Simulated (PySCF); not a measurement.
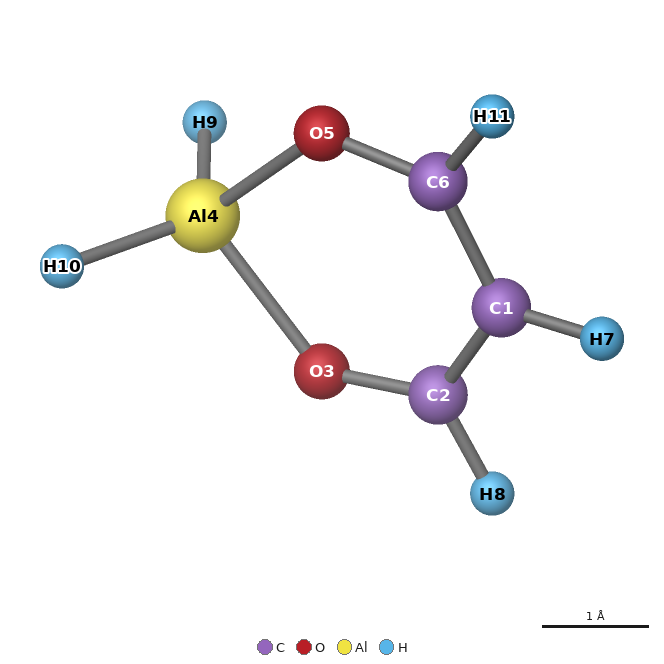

Atoms carry their numbers in the input. Computed geometry: PBE0-D3(BJ)/def2-SVP optimisation. No frequency run is at hand to confirm it as a minimum.

List the bonds and their lengths.

```csv
bond,length (Å)
C1–C2,1.397
C1–C6,1.398
C1–H7,1.089
C2–O3,1.266
C2–H8,1.104
O3–Al4,1.872
Al4–O5,1.872
Al4–H9,1.587
Al4–H10,1.587
O5–C6,1.266
C6–H11,1.104
```

The PBE0-D3(BJ)/def2-SVP geometry optimisation behind this (11 atoms in its input) took 35 s of wall time on one thread (processor not recorded).
